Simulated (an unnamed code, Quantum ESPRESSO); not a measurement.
# Rh(111), 5 layers: capacitance across a vacuum gap, part 2 of 6

How does the Fermi level of Rh(111), 5 layers move as charge is added against a counter-electrode?

Quantum ESPRESSO 7.5; plane-wave DFT, PBE, GBRV ultrasoft pseudopotentials; geometry by the unnamed code with PAW datasets.

So far. Step 2 (Geometry from the unnamed code):  Held were the atoms numbered 1, 2 and 3; the forces quoted are those on the free ones.

## Step 3: Self-consistent run: charge -0.0188 e

ESM with bc3 puts vacuum below and a metal electrode at the cell's upper end, z = c/2, which holds the counter charge and sets the zero of potential. tot_charge counts missing electrons, so a negative value adds electrons. The energies and forces that the log prints for charged cells are not used here.

Level of this step: plane-wave DFT, PBE, GBRV ultrasoft pseudopotentials (Quantum ESPRESSO 7.5).

q0.in

```
&control
  prefix = 'q0'
  outdir = './out'
  pseudo_dir = './pseudo'
  calculation = 'scf'
  tprnfor = .true.
/
&system
  ibrav = 0
  nat = 5
  ntyp = 1
  ecutwfc = 40
  ecutrho = 200
  occupations = 'smearing'
  smearing = 'mv'
  degauss = 0.02
  assume_isolated = 'esm'
  esm_bc = 'bc3'
  tot_charge = -0.0188
/
&electrons
  conv_thr = 1e-08
  mixing_beta = 0.4
  electron_maxstep = 120
  mixing_mode = 'local-TF'
/
ATOMIC_SPECIES
  Rh  102.9055  rh_pbe_v1.4.uspp.F.UPF
CELL_PARAMETERS angstrom
  2.68700576847903 -0.00000000002887 0.00000000000000
  1.34350288426451 2.32701525560373 0.00000000000000
  0.00000000000000 0.00000000000000 23.77572409170000
ATOMIC_POSITIONS crystal
  Rh  0.666666666667 0.666666666667 -0.121807153300
  Rh  0.000000000000 0.000000000000 -0.029531056300
  Rh  0.333333333333 0.333333333333 0.062745040700
  Rh  0.666666666667 0.666666666667 0.156102988297
  Rh  -0.000000000000 0.000000000000 0.247986275687
K_POINTS automatic
  12 12 1 0 0 0
```

Command:

```bash
$ OMP_NUM_THREADS=1 mpirun -n 4 pw.x -nk 4 -in q0.in > q0.out
```

Output:

```text
Program PWSCF v.7.5 starts
[citation notice left out]

     Parallel version (MPI & OpenMP), running on       4 processor cores
     Number of MPI processes:                 4
     Threads/MPI process:                     1

     MPI processes distributed on     1 nodes
[...]
Current dimensions of program PWSCF are:
     Max number of different atomic species (ntypx) = 10
     Max number of k-points (npk) =  40000
     Max angular momentum in pseudopotentials (lmaxx) =  4
     Message from routine setup:
     using ibrav=0 with symmetry is DISCOURAGED, use correct ibrav instead

     K-points division:     npool     =       4
     Subspace diagonalization in iterative solution of the eigenvalue problem:
     a serial algorithm will be used

     G-vector sticks info
     --------------------
     sticks:   dense  smooth     PW     G-vecs:    dense   smooth      PW
     Sum         361     283     91                48071    34267    6445

     Using Slab Decomposition

     bravais-lattice index     =            0
     lattice parameter (alat)  =       5.0777  a.u.
     unit-cell volume          =    1003.2246 (a.u.)^3
     number of atoms/cell      =            5
     number of atomic types    =            1
     number of electrons       =        75.02
     number of Kohn-Sham states=           45
     kinetic-energy cutoff     =      40.0000  Ry
     charge density cutoff     =     200.0000  Ry
     scf convergence threshold =      1.0E-08
     mixing beta               =       0.4000
     number of iterations used =            8  local-TF  mixing
     Exchange-correlation=  SLA  PW   PBX  PBC
                           (   1   4   3   4   0   0   0)

     Effective Screening Medium Method
     =================================
     Boundary Conditions: Vacuum-Slab-Metal
     total charge in unit cell        =  -0.0188
     grid points for fit at edges     =        4

     celldm(1)=   5.077705  celldm(2)=   0.000000  celldm(3)=   0.000000
     celldm(4)=   0.000000  celldm(5)=   0.000000  celldm(6)=   0.000000

     crystal axes: (cart. coord. in units of alat)
               a(1) = (   1.000000  -0.000000   0.000000 )
               a(2) = (   0.500000   0.866025   0.000000 )
               a(3) = (   0.000000   0.000000   8.848408 )

     reciprocal axes: (cart. coord. in units 2 pi/alat)
               b(1) = (  1.000000 -0.577350  0.000000 )
               b(2) = (  0.000000  1.154701 -0.000000 )
               b(3) = ( -0.000000  0.000000  0.113015 )

     PseudoPot. # 1 for Rh read from file:
     ./pseudo/rh_pbe_v1.4.uspp.F.UPF
     Pseudo is Ultrasoft + core correction, Zval = 15.0
     Generated by new atomic code, or converted to UPF format
     Using radial grid of  969 points,  7 beta functions with:
                l(1) =   0
                l(2) =   0
                l(3) =   1
                l(4) =   1
                l(5) =   2
                l(6) =   2
                l(7) =   2
     Q(r) pseudized with  8 coefficients,  rinner =    1.200   1.200   1.200
                                                       1.200   1.200

     atomic species   valence    mass     pseudopotential
     Rh               15.00   102.90550     Rh( 1.00)

      6 Sym. Ops. (no inversion) found

   Cartesian axes

     site n.     atom                  positions (alat units)
         1        Rh     tau(   1) = (   1.0000000   0.5773503  -1.0777994  )
         2        Rh     tau(   2) = (   0.0000000   0.0000000  -0.2613028  )
         3        Rh     tau(   3) = (   0.5000000   0.2886751   0.5551937  )
         4        Rh     tau(   4) = (   1.0000000   0.5773503   1.3812630  )
         5        Rh     tau(   5) = (   0.0000000   0.0000000   2.1942838  )

     number of k points=    19  Marzari-Vanderbilt smearing, width (Ry)=  0.0200
                       cart. coord. in units 2pi/alat
        k(    1) = (   0.0000000   0.0000000   0.0000000), wk =   0.0138889
        k(    2) = (   0.0000000   0.0962250   0.0000000), wk =   0.0833333
        k(    3) = (   0.0000000   0.1924501   0.0000000), wk =   0.0833333
        k(    4) = (   0.0000000   0.2886751   0.0000000), wk =   0.0833333
        k(    5) = (   0.0000000   0.3849002   0.0000000), wk =   0.0833333
        k(    6) = (   0.0000000   0.4811252   0.0000000), wk =   0.0833333
        k(    7) = (  -0.0000000  -0.5773503   0.0000000), wk =   0.0416667
        k(    8) = (   0.0833333   0.1443376   0.0000000), wk =   0.0833333
        k(    9) = (   0.0833333   0.2405626   0.0000000), wk =   0.1666667
        k(   10) = (   0.0833333   0.3367877   0.0000000), wk =   0.1666667
[...]
k(   19) = (   0.3333333  -0.5773503   0.0000000), wk =   0.0277778

     Dense  grid:    48071 G-vectors     FFT dimensions: (  24,  24, 216)

     Smooth grid:    34267 G-vectors     FFT dimensions: (  24,  24, 192)

     Initial potential from superposition of free atoms

     starting charge      72.4995, renormalised to      75.0188

     negative rho (up, down):  2.982E-01 0.000E+00
     Starting wfcs are   60 randomized atomic wfcs

     Self-consistent Calculation

     iteration #  1     ecut=    40.00 Ry     beta= 0.40
     Davidson diagonalization with overlap
     ethr =  1.00E-02,  avg # of iterations =  1.6

     negative rho (up, down):  3.055E-01 0.000E+00

     total energy              =    -855.50945007 Ry
     estimated scf accuracy    <      25.99706261 Ry

     iteration #  2     ecut=    40.00 Ry     beta= 0.40
[...]
negative rho (up, down):  3.118E-01 0.000E+00

[...]
total energy              =    -855.83383241 Ry
     estimated scf accuracy    <      13.11610409 Ry

     iteration #  3     ecut=    40.00 Ry     beta= 0.40
[...]
negative rho (up, down):  3.328E-01 0.000E+00

[...]
total energy              =    -855.51479189 Ry
     estimated scf accuracy    <       1.08343761 Ry

     iteration #  4     ecut=    40.00 Ry     beta= 0.40
[...]
negative rho (up, down):  3.314E-01 0.000E+00

[...]
total energy              =    -855.70746389 Ry
     estimated scf accuracy    <       0.84265200 Ry

     iteration #  5     ecut=    40.00 Ry     beta= 0.40
[...]
iteration # 10     ecut=    40.00 Ry     beta= 0.40
[...]
negative rho (up, down):  3.225E-01 0.000E+00

[...]
total energy              =    -855.89106687 Ry
     estimated scf accuracy    <       0.04799424 Ry

     iteration # 11     ecut=    40.00 Ry     beta= 0.40
[...]
negative rho (up, down):  3.206E-01 0.000E+00

[...]
total energy              =    -855.88193307 Ry
     estimated scf accuracy    <       0.05380888 Ry

     iteration # 12     ecut=    40.00 Ry     beta= 0.40
[...]
negative rho (up, down):  3.210E-01 0.000E+00

[...]
total energy              =    -855.88360990 Ry
     estimated scf accuracy    <       0.01121218 Ry

[... 24 further iterations ...]
     iteration # 37     ecut=    40.00 Ry     beta= 0.40
[...]
negative rho (up, down):  3.032E-01 0.000E+00

[...]
total energy              =    -855.89235816 Ry
     estimated scf accuracy    <       0.00003873 Ry

     iteration # 38     ecut=    40.00 Ry     beta= 0.40
[...]
negative rho (up, down):  3.033E-01 0.000E+00

[...]
total energy              =    -855.89234202 Ry
     estimated scf accuracy    <       0.00002949 Ry

     iteration # 39     ecut=    40.00 Ry     beta= 0.40
[...]
negative rho (up, down):  3.033E-01 0.000E+00

[...]
total energy              =    -855.89234787 Ry
     estimated scf accuracy    <       0.00000095 Ry

     iteration # 40     ecut=    40.00 Ry     beta= 0.40
[...]
negative rho (up, down):  3.033E-01 0.000E+00

[...]
total energy              =    -855.89234561 Ry
     estimated scf accuracy    <       0.00000147 Ry

     iteration # 41     ecut=    40.00 Ry     beta= 0.40
[...]
negative rho (up, down):  3.033E-01 0.000E+00

[...]
total energy              =    -855.89237641 Ry
     estimated scf accuracy    <       0.00000087 Ry

     iteration # 42     ecut=    40.00 Ry     beta= 0.40
[...]
negative rho (up, down):  3.033E-01 0.000E+00

[...]
total energy              =    -855.89238610 Ry
     estimated scf accuracy    <       0.00000013 Ry

     iteration # 43     ecut=    40.00 Ry     beta= 0.40
[...]
c_bands:  1 eigenvalues not converged
[...]
negative rho (up, down):  3.033E-01 0.000E+00

[...]
total energy              =    -855.89238709 Ry
     estimated scf accuracy    <       0.00000153 Ry

     iteration # 44     ecut=    40.00 Ry     beta= 0.40
[...]
negative rho (up, down):  3.033E-01 0.000E+00

[...]
total energy              =    -855.89236618 Ry
     estimated scf accuracy    <       0.00000013 Ry

     iteration # 45     ecut=    40.00 Ry     beta= 0.40
[...]
negative rho (up, down):  3.033E-01 0.000E+00

[...]
total energy              =    -855.89235571 Ry
     estimated scf accuracy    <       0.00000004 Ry

     iteration # 46     ecut=    40.00 Ry     beta= 0.40
[...]
negative rho (up, down):  3.033E-01 0.000E+00

[...]
End of self-consistent calculation

          k = 0.0000 0.0000 0.0000 (  4279 PWs)   bands (ev):

   -49.8817 -49.6577 -49.4025 -49.3198 -49.3198 -49.2933 -49.2933 -49.2422
   -49.2422 -48.9810 -48.9652 -48.9115 -48.9115 -48.8983 -48.8983 -10.4535
    -9.5719  -8.9062  -8.5547  -8.5076  -6.0544  -5.9654  -5.8888  -5.8888
    -5.7545  -5.7545  -5.6747  -5.6747  -5.5313  -5.2975  -5.2975  -5.2516
    -5.2516  -4.3181  -3.8467  -3.8467  -3.7277  -3.7277  -3.2855  -3.2855
    -2.6845  -2.6845  -2.5700  -2.3537  -2.3537

          k = 0.0000 0.0962 0.0000 (  4233 PWs)   bands (ev):

   -49.8691 -49.6540 -49.4171 -49.3546 -49.3307 -49.3201 -49.3028 -49.2805
   -49.2496 -48.9780 -48.9636 -48.9474 -48.9346 -48.9204 -48.9073 -10.2112
    -9.3384  -8.6946  -8.3288  -8.2930  -6.2462  -6.1740  -6.0411  -5.7901
    -5.7195  -5.7139  -5.6282  -5.6045  -5.4948  -5.3583  -5.2694  -5.1490
    -5.0766  -4.7708  -4.0440  -4.0257  -3.6871  -3.6832  -3.5353  -3.3233
    -3.2774  -2.6785  -2.6543  -2.3391  -1.4921

          k = 0.0000 0.1925 0.0000 (  4239 PWs)   bands (ev):

   -49.8351 -49.6503 -49.4917 -49.4480 -49.3806 -49.3603 -49.3555 -49.3286
   -49.2702 -49.0502 -49.0373 -48.9673 -48.9539 -48.9447 -48.9317  -9.5594
    -8.7541  -8.2021  -7.8276  -7.7360  -6.7890  -6.4631  -6.4193  -6.1882
    -5.8270  -5.6313  -5.4600  -5.3774  -5.3500  -5.2003  -5.1502  -4.9896
    -4.8261  -4.5817  -4.5317  -4.2548  -4.1369  -3.9210  -3.6887  -3.2665
    -3.1298  -2.6712  -2.3040  -1.8163  -0.2952

          k = 0.0000 0.2887 0.0000 (  4281 PWs)   bands (ev):

   -49.7950 -49.6814 -49.6065 -49.5830 -49.4753 -49.3999 -49.3827 -49.3635
   -49.2990 -49.1799 -49.1682 -48.9778 -48.9649 -48.9598 -48.9457  -8.8058
    -8.2966  -8.0344  -7.5911  -7.5226  -7.1574  -6.9306  -6.5407  -6.3164
    -5.9076  -5.6626  -5.3834  -5.3104  -5.0921  -4.9365  -4.8127  -4.7669
    -4.4965  -4.2360  -4.2286  -3.8766  -3.7841  -3.6850  -3.4545  -3.1869
    -2.6700  -2.6229  -2.2647  -0.9129   0.9070

          k = 0.0000 0.3849 0.0000 (  4305 PWs)   bands (ev):

   -49.8106 -49.7782 -49.7234 -49.6482 -49.5254 -49.4388 -49.4188 -49.3981
   -49.3282 -49.2949 -49.2838 -49.0107 -48.9979 -48.9532 -48.9378  -8.5336
    -8.4632  -8.1760  -8.0584  -7.7311  -7.4960  -7.3555  -6.5404  -6.1267
    -5.7438  -5.4840  -5.4552  -5.3702  -4.8460  -4.5551  -4.0312  -3.9330
    -3.8394  -3.4562  -3.3164  -3.1804  -2.9826  -2.9682  -2.8118  -2.7656
    -2.5756  -2.2135  -1.9465   0.0286   2.0897

          k = 0.0000 0.4811 0.0000 (  4289 PWs)   bands (ev):

   -49.8949 -49.8483 -49.8263 -49.6223 -49.5625 -49.4668 -49.4609 -49.4233
   -49.3645 -49.3497 -49.3437 -49.0347 -49.0219 -48.9487 -48.9322  -8.7906
    -8.6254  -8.4304  -8.3467  -7.9412  -7.7671  -7.6599  -6.7275  -6.1915
    -5.9765  -5.6477  -5.0666  -4.9512  -4.8140  -3.9685  -3.8308  -3.2794
    -3.0362  -2.6713  -2.5448  -2.4935  -2.3733  -2.1993  -2.1004  -2.0501
    -1.9890  -1.0998  -0.7308   0.8970   2.8343

[...]
the Fermi energy is    -2.8496 ev

!    total energy              =    -855.89235808 Ry
     estimated scf accuracy    <          4.7E-09 Ry
     smearing contrib. (-TS)   =       0.00049673 Ry
     internal energy E=F+TS    =    -855.89285482 Ry

     The total energy is F=E-TS. E is the sum of the following terms:
     one-electron contribution = -102771.39964005 Ry
     hartree contribution      =   51387.57163963 Ry
     xc contribution           =    -149.61371719 Ry
     ewald contribution        =   50677.54886279 Ry

     convergence has been achieved in  46 iterations

     negative rho (up, down):  3.033E-01 0.000E+00

     Forces acting on atoms (cartesian axes, Ry/au):

     atom    1 type  1   force =     0.00000000    0.00000000    0.00171132
     atom    2 type  1   force =    -0.00000000   -0.00000000   -0.00759365
     atom    3 type  1   force =     0.00000000    0.00000000    0.00544620
     atom    4 type  1   force =     0.00000000    0.00000000    0.00009966
     atom    5 type  1   force =     0.00000000    0.00000000    0.00048334

     Total force =     0.009513     Total SCF correction =     0.000412

[...]
=------------------------------------------------------------------------------=
   JOB DONE.
=------------------------------------------------------------------------------=
[...]
```

This step gave:

```
Fermi energy                                                   : -2.850 eV
vacuum line at the lower end of the cell, over the Fermi level : 5.168 eV
slope of the potential above                                   : -0.5440 eV/Å
vacuum line at the upper end of the cell, over the Fermi level : 2.851 eV
```

The potential energy, planar mean oscillates, so the rows of the table below give means over windows of 2.2 Å about each position, cut where the curve ends. Its maxima inside the range that stand out by 2 % of the span (Å: eV): -1.8: -0.659, 0.4: -0.887, 2.6: -0.630, 4.8: -0.716, 8.2: 4.67. Its minima: -2.9: -18.9, -0.7: -19.1, 1.5: -19.1, 3.7: -19.1, 5.9: -18.8.

Electrostatic potential energy of an electron; zero at the Fermi level. Potential energy, planar mean against z; means over each step:

| z (Å) | potential energy, planar mean (eV) |
| --- | --- |
| -10.79 | 5.17 |
| -8.59 | 5.17 |
| -6.39 | 5.15 |
| -4.19 | -0.479 |
| -1.99 | -9.82 |
| 0.21 | -10.0 |
| 2.41 | -9.76 |
| 4.61 | -9.96 |
| 6.81 | -4.53 |
| 9.01 | 4.34 |
| 11.21 | 3.36 |

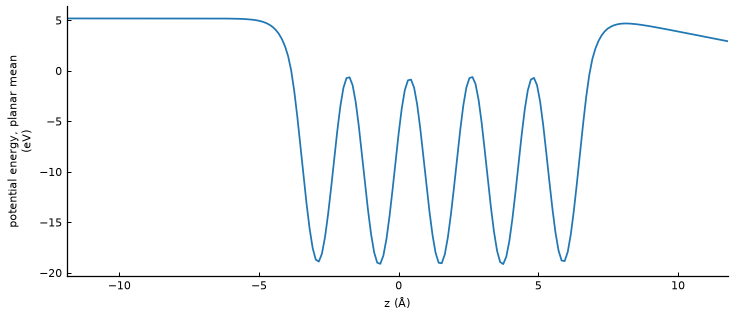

Potential energy, planar mean, plotted against z.

The run needed 46 iterations to bring the estimated error under 1e-08 Ry.

Inside the slab this potential holds the local part of the pseudopotentials, which can be repulsive at the nuclei; only its value in the vacuum has a meaning of its own.

Gauss's law asks for a slope of 180.95 q/A = -0.544 eV/Å in the gap; the run gives -0.544.

## Step 4: Ground state: charge -0.0094 e

The charge is stepped; where the run before has converged, its density is the start.

q1.in is the input of step 3 with these lines changed:

```diff
@@ -1,3 +1,3 @@
 &control
-  prefix = 'q0'
+  prefix = 'q1'
   outdir = './out'
@@ -18,3 +18,3 @@
   esm_bc = 'bc3'
-  tot_charge = -0.0188
+  tot_charge = -0.0094
 /
@@ -25,2 +25,3 @@
   mixing_mode = 'local-TF'
+  startingpot = 'file'
 /
```

Command:

```bash
$ cp -r out/q0.save out/q1.save
$ OMP_NUM_THREADS=1 mpirun -n 4 pw.x -nk 4 -in q1.in > q1.out
```

Output:

```text
[banner, memory and clock lines left out]
Program PWSCF v.7.5 starts
[...]
Message from routine setup:
[...]
number of electrons       =        75.01
     number of Kohn-Sham states=           45
     kinetic-energy cutoff     =      40.0000  Ry
     charge density cutoff     =     200.0000  Ry
[...]
number of k points=    19  Marzari-Vanderbilt smearing, width (Ry)=  0.0200
[...]
Dense  grid:    48071 G-vectors     FFT dimensions: (  24,  24, 216)
[...]
The initial density is read from file :
[...]
negative rho (up, down):  3.032E-01 0.000E+00
     Starting wfcs are   60 randomized atomic wfcs
[...]
negative rho (up, down):  3.036E-01 0.000E+00
[...]
estimated scf accuracy    <      12.29365298 Ry
[...]
negative rho (up, down):  3.034E-01 0.000E+00
[...]
estimated scf accuracy    <      10.60121757 Ry
[...]
negative rho (up, down):  3.034E-01 0.000E+00
[...]
estimated scf accuracy    <       0.04066574 Ry
[...]
negative rho (up, down):  3.032E-01 0.000E+00
[...]
estimated scf accuracy    <       0.00739741 Ry
[...]
negative rho (up, down):  3.031E-01 0.000E+00
[...]
estimated scf accuracy    <       0.01179356 Ry
[...]
negative rho (up, down):  3.031E-01 0.000E+00
[...]
estimated scf accuracy    <       0.01538551 Ry
[...]
negative rho (up, down):  3.031E-01 0.000E+00
[...]
estimated scf accuracy    <       0.01898699 Ry
[...]
negative rho (up, down):  3.031E-01 0.000E+00
[...]
estimated scf accuracy    <       0.01865876 Ry
[...]
negative rho (up, down):  3.031E-01 0.000E+00
[...]
estimated scf accuracy    <       0.00106656 Ry
[...]
negative rho (up, down):  3.031E-01 0.000E+00
[...]
estimated scf accuracy    <       0.00039267 Ry
[...]
negative rho (up, down):  3.032E-01 0.000E+00
[...]
estimated scf accuracy    <       0.00006246 Ry
[...]
negative rho (up, down):  3.032E-01 0.000E+00
[...]
estimated scf accuracy    <       0.00258429 Ry
[...]
negative rho (up, down):  3.032E-01 0.000E+00
[...]
estimated scf accuracy    <       0.00119617 Ry
[...]
negative rho (up, down):  3.032E-01 0.000E+00
[...]
estimated scf accuracy    <       0.00046677 Ry
[...]
negative rho (up, down):  3.032E-01 0.000E+00
[...]
estimated scf accuracy    <       0.00011049 Ry
[...]
negative rho (up, down):  3.033E-01 0.000E+00
[...]
estimated scf accuracy    <       0.00000481 Ry
[...]
negative rho (up, down):  3.033E-01 0.000E+00
[...]
estimated scf accuracy    <       0.00000341 Ry
[...]
negative rho (up, down):  3.032E-01 0.000E+00
[...]
estimated scf accuracy    <       0.00000483 Ry
[...]
negative rho (up, down):  3.033E-01 0.000E+00
[...]
estimated scf accuracy    <       0.00000241 Ry
[...]
negative rho (up, down):  3.033E-01 0.000E+00
[...]
estimated scf accuracy    <       0.00000048 Ry
[...]
negative rho (up, down):  3.033E-01 0.000E+00
[...]
estimated scf accuracy    <       0.00000088 Ry
[...]
negative rho (up, down):  3.033E-01 0.000E+00
[...]
estimated scf accuracy    <       0.00000010 Ry
[...]
negative rho (up, down):  3.033E-01 0.000E+00
[...]
estimated scf accuracy    <       0.00000015 Ry
[...]
negative rho (up, down):  3.033E-01 0.000E+00
[...]
estimated scf accuracy    <       0.00000007 Ry
[...]
negative rho (up, down):  3.033E-01 0.000E+00
[...]
estimated scf accuracy    <       0.00000003 Ry
[...]
negative rho (up, down):  3.033E-01 0.000E+00
[...]
the Fermi energy is    -4.0029 ev
!    total energy              =    -855.88984075 Ry
     estimated scf accuracy    <          1.4E-09 Ry
     smearing contrib. (-TS)   =       0.00049195 Ry
     internal energy E=F+TS    =    -855.89033270 Ry
[...]
one-electron contribution = -102765.02698992 Ry
     hartree contribution      =   51381.19774060 Ry
     xc contribution           =    -149.60994618 Ry
     ewald contribution        =   50677.54886279 Ry
     convergence has been achieved in  26 iterations
     negative rho (up, down):  3.033E-01 0.000E+00
[...]
Total force =     0.009577     Total SCF correction =     0.000465
[...]
```

Numbers from this step:

```
Fermi energy                                                   : -4.003 eV
vacuum line at the lower end of the cell, over the Fermi level : 5.162 eV
slope of the potential above                                   : -0.2720 eV/Å
vacuum line at the upper end of the cell, over the Fermi level : 4.004 eV
```

The electrode's potential over the Fermi level goes from 2.851 to 4.004 eV, the far face's from 5.168 to 5.162 eV.

(Part 2 of 6 ends here.)

[Logs are printed without paths, hosts, clocks, repeated set-up lines and the standing remarks that a program may print on its own settings, such as how far it seeks lower states.]

[Hosts, paths, dates, database ids (printed as entryN), source tags and the programs' standing remarks are cut or masked in the printed files.]

[Maps of the electrostatic potential energy from the unnamed code leave out the sawtooth potential of an applied field or a dipole correction, so their vacuum need not be flat; planar profiles and work functions include it.]
